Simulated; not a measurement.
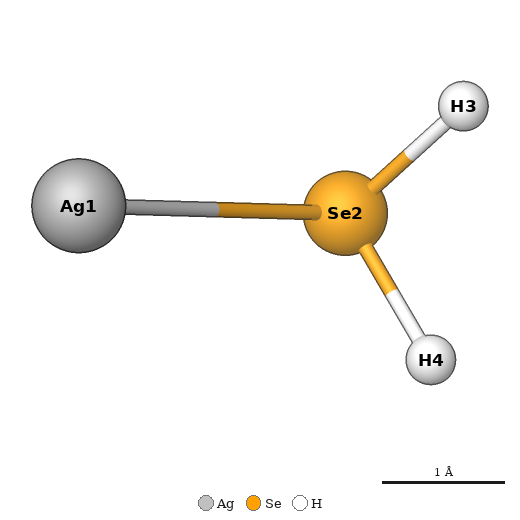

Source: calculation with the program.

Atoms carry their numbers in the input. Charge +1, singlet. Geometry: a pair of rigid molecules at a changed separation.

What are the angles Ag1–Se2–H3, H3–Se2–H4?

```csv
angle,degrees
Ag1–Se2–H3,96.9
H3–Se2–H4,91.8
```

Cost: the PBE-D4/def2-TZVPPD run behind this (4 atoms in its input) took 2.1 s (wall time) on 2 threads of Arm Neoverse V1. The host was shared, so the time is rough. The program was a development build.
